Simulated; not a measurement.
```xyz
28
Lattice="5.4200 0.0000 0.0000 -2.7100 4.6939 0.0000 0.0000 0.0000 50.9417" Properties=species:S:1:pos:R:3 pbc="T T T"
Ru    0.0000    0.0000    8.4584
Ru   -1.3480    2.3510    8.4833
Ru    0.0000    4.6857    8.4833
Ru    1.3480    2.3510    8.4833
Ru    0.0000    1.5614    6.4192
Ru   -1.3578    3.9132    6.4192
Ru    2.7100    1.5646    6.4243
Ru    1.3578    3.9132    6.4192
Ru    0.0000    0.0000    4.2603
Ru    4.0629    2.3457    4.2679
Ru    2.7100    0.0024    4.2679
Ru    1.3571    2.3457    4.2679
Ru    0.0000    1.5595    2.2109
Ru   -1.3594    3.9141    2.2109
Ru    2.7100    1.5646    2.1992
Ru    1.3594    3.9141    2.2109
Si    0.0000    3.1293   14.8959
Si    0.0000    3.1293   11.6519
O     0.0000    3.1293   13.2744
Si    2.7100    1.5646   14.8979
Si    2.7100    1.5646   11.6555
O     2.7100    1.5646   13.2764
O     0.0000    4.6937   15.4134
O     2.7100    0.0007   11.1598
O    -1.3548    2.3470   15.4134
O     4.0644    2.3466   11.1598
O     1.3548    2.3470   15.4134
O     1.3556    2.3466   11.1598
```

Computed without spin polarisation.

Theory: DFT PBE+D3(BJ), scalar-relativistic, plane waves, PAW.

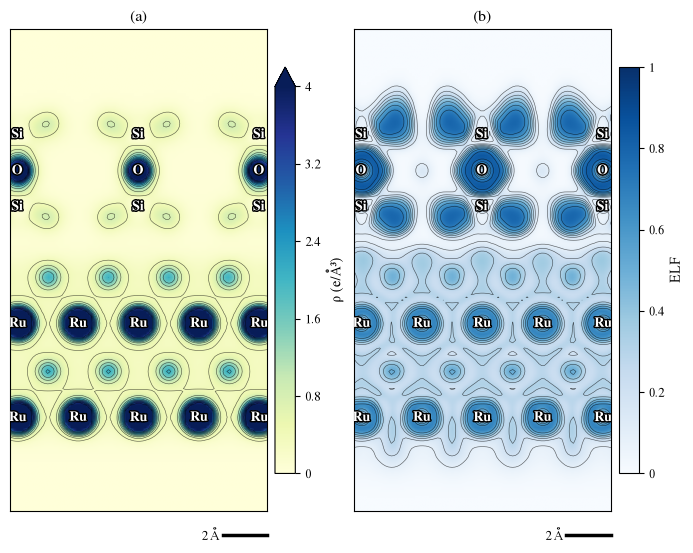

SiRu4O2 (interface cell). (a) valence electron density; (b) electron localisation function on the (100) plane of the calculation cell, a cut from vacuum to vacuum.

In a PAW calculation such maps are meaningful between the atoms, not at the nuclei.

Q: Read the bonding off the picture.

A:
- The section cuts through Ru, Si and O sites.
- Atoms just off the plane (Ru, 0.8 Å away and O, 0.8 Å away) can leave unmarked features too.
- Si–O (1.62 Å): ρ is about 1.2 e/Å³ halfway; the ELF peaks at about 0.85 between the atoms.
- Ru–Ru (2.71 Å): ρ is about 0.38 e/Å³ halfway; the ELF is about 0.30 at the midpoint: no shared electron pair shows on this line.
- The density dies away to nearly zero in the vacuum.
- The ELF also peaks beside O, away from the bonds: lone-pair regions.
- The features right at Ru lie inside the PAW spheres, where the map follows smoothed inner orbitals and isn't to be read closely.

Q: Does the calculation make it a metal, or give it a gap?

A: It is gapless in this calculation (a metal or semimetal).

Timing: the PBE+D3(BJ) relaxation behind this (28 atoms in its input) took 3.2 min of wall time on 8 threads of Intel Xeon Platinum 8259CL (Skylake/Cascade Lake), with a peak memory of 3.9 GiB. Launch command: `dft run input.yaml --threads 8 --pin off --max-ram 32768MiB --backend cpu --events-out ev --progress --plain --runs-dir out`. The host was shared with other jobs. The program was a development build.
